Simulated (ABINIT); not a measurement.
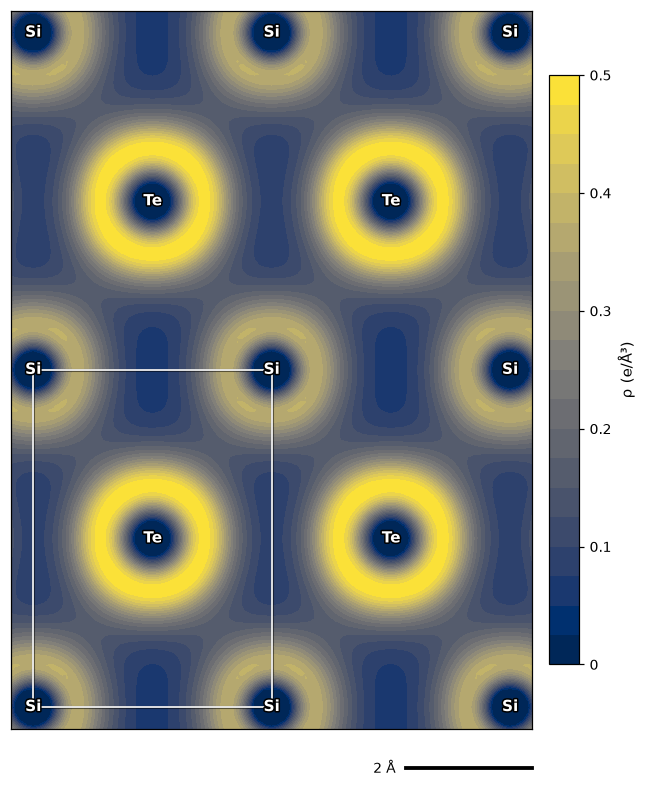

The picture shows: SiTe. Valence charge density (pseudo) on the (101̄) plane of the conventional cell.

Space group Pm-3m; a generated structure, not necessarily the stable one; computed pressure about −7 GPa in this cell.

Level of theory: ABINIT 10.8.3, Kohn-Sham DFT of a periodic cell, PBE, JTH PAW PBE v2.0.

### Describe what can be read from this map.

- Atoms in the plane: Si and Te.
- Si–Te (3.26 Å): the density is about 0.17 e/Å³ at the midpoint.
- Between the atoms the lowest density in this plane is 0.06 e/Å³.

Time and hardware: the PBE single point behind this (2 atoms in its input) took 11 s of wall time on one thread of Arm Neoverse V1. Launch command: `abinit run.abi > log 2>&1`. The host was shared with other jobs.
